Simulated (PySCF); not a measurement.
**Run report: C$_{4}$HClO$_{3}$, NMR shielding calculation**

C$_{4}$HClO$_{3}$ (chloromaleic acid anhydride), SMILES O=C1C=C(Cl)C(=O)O1, computed with GIAO B3LYP/pcSseg-1 NMR shielding, non-relativistic, gas phase (PySCF 2.14.0).

The geometry comes from this level: GFN2-xTB, MD frame at 10963.5 fs, 300 K. Figures and captions count atoms from 1; the log counts them from 0 in places.

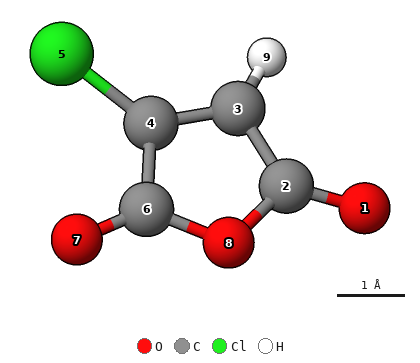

Figure 1. The structure (ball-and-stick view, seen at a tilt; atoms are numbered from 1 in the order of the input).

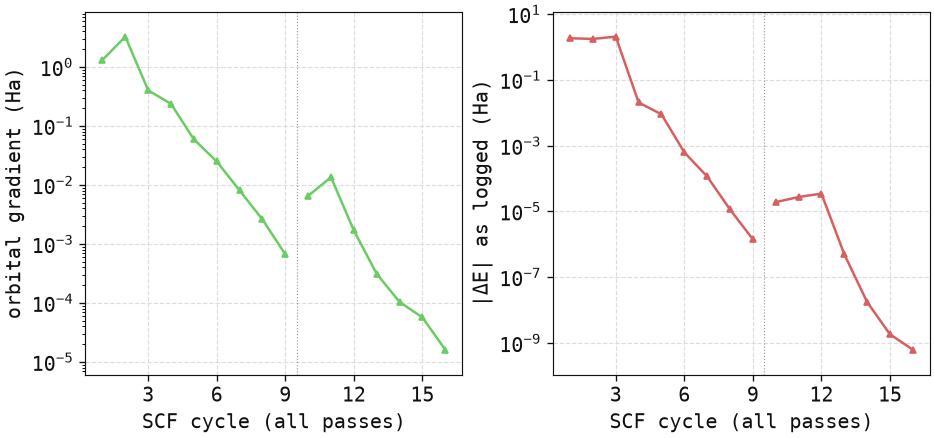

Figure 2. Convergence of the self-consistent field: orbital gradient and size of the energy change against the SCF cycle. The dotted line marks the change from a coarse to the final integration grid. The first 9 cycles use a coarse grid, the final grid takes over at cycle 10, and the field converges after 16 cycles in all.

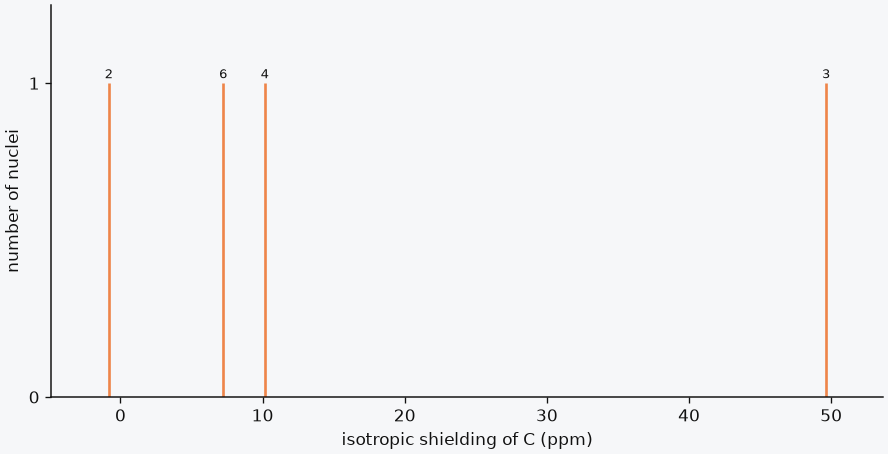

Figure 3. Isotropic shieldings of the carbon nuclei in this fixed geometry, labelled by atom number; shielding grows to the right, so chemical shift grows to the left. The least shielded is C2 (−0.8 ppm), the most shielded C3 (49.6 ppm).

The input and output of the run follow.

### The input
```
{"job": {"kind": "nmr", "xc": "B3LYP", "basis": "pcSseg-1", "pop": false}, "charge": 0, "multiplicity": 1}
O      2.405353     2.547187    -1.141573
C      1.710174     3.562764    -1.024973
C      2.103035     4.941028    -0.829326
C      1.016216     5.704090    -1.046669
Cl     0.686666     7.331104    -0.683780
C     -0.156036     4.738210    -1.203577
O     -1.292427     5.121710    -1.372363
O      0.323381     3.493097    -1.177822
H      3.140040     5.267472    -0.773746
```

The first line tells a small driver script what to run in PySCF; the rest is the geometry in Å.

Launched with:
```bash
OMP_NUM_THREADS=1 python <driver script> task.json out
```

### What the program printed
```
coarse grid: 9848 points
cycle   1  E = -838.4185153077  dE =  1.844e+00  |g| = 1.314e+00  |ddm| = 3.164e+00
cycle   2  E = -836.6635629406  dE =  1.755e+00  |g| = 3.256e+00  |ddm| = 4.194e+00
cycle   3  E = -838.7216784151  dE = -2.058e+00  |g| = 4.021e-01  |ddm| = 3.418e+00
cycle   4  E = -838.7422459630  dE = -2.057e-02  |g| = 2.358e-01  |ddm| = 4.376e-01
cycle   5  E = -838.7511938938  dE = -8.948e-03  |g| = 5.925e-02  |ddm| = 1.653e-01
cycle   6  E = -838.7518191742  dE = -6.253e-04  |g| = 2.499e-02  |ddm| = 6.156e-02
cycle   7  E = -838.7519342962  dE = -1.151e-04  |g| = 8.058e-03  |ddm| = 2.180e-02
cycle   8  E = -838.7519457175  dE = -1.142e-05  |g| = 2.599e-03  |ddm| = 7.163e-03
cycle   9  E = -838.7519471349  dE = -1.417e-06  |g| = 6.648e-04  |ddm| = 2.969e-03
final grid: 95576 points
cycle  10  E = -838.8390384902  dE = -1.909e-05  |g| = 6.500e-03  |ddm| = 1.739e-02
cycle  11  E = -838.8390111642  dE =  2.733e-05  |g| = 1.351e-02  |ddm| = 1.528e-02
cycle  12  E = -838.8390458711  dE = -3.471e-05  |g| = 1.691e-03  |ddm| = 1.133e-02
cycle  13  E = -838.8390463699  dE = -4.988e-07  |g| = 3.110e-04  |ddm| = 1.206e-03
cycle  14  E = -838.8390463875  dE = -1.752e-08  |g| = 1.039e-04  |ddm| = 3.722e-04
cycle  15  E = -838.8390463893  dE = -1.823e-09  |g| = 5.661e-05  |ddm| = 1.336e-04
cycle  16  E = -838.8390463899  dE = -6.239e-10  |g| = 1.614e-05  |ddm| = 5.520e-05
converged SCF energy = -838.8390463899

GIAO shielding tensors (ppm)
atom      isotropic    diamagn.    paramagn.     s11        s22        s33       span
  0 O     -249.466     404.402    -653.868   -709.200   -318.455    279.256    988.456
  1 C       -0.827     235.885    -236.712   -115.804     45.276     68.048    183.852
  2 C       49.635     257.083    -207.449    -71.303     83.391    136.815    208.117
  3 C       10.147     274.353    -264.205   -104.386     41.226     93.603    197.989
  4 Cl     658.398    1139.773    -481.375    416.231    707.473    851.491    435.261
  5 C        7.221     231.560    -224.339    -93.284     49.243     65.704    158.989
  6 O     -179.446     391.615    -571.060   -604.906   -255.963    322.533    927.440
  7 O       27.546     408.839    -381.293   -105.363      2.252    185.749    291.112
  8 H       24.977      27.095      -2.118     22.115     23.291     29.524      7.409
```

### Results in brief

| quantity | value |
| --- | --- |
| outcome | converged |
| total energy | −838.839046 hartree |
| HOMO | −8.68 eV |
| LUMO | −3.90 eV |
| dipole moment | 3.49 D |
| isotropic shielding, O | −249.5 to 27.5 ppm |
| isotropic shielding, C | −0.8 to 49.6 ppm |
| isotropic shielding, Cl | 658.4 ppm |
| isotropic shielding, H | 25.0 ppm |
| hardware | 1 CPU thread, shared host |
| wall time | 13 s |
| peak memory | 0.72 GiB |

Hardware: one thread of Arm Neoverse V1. The machine was shared with other jobs.
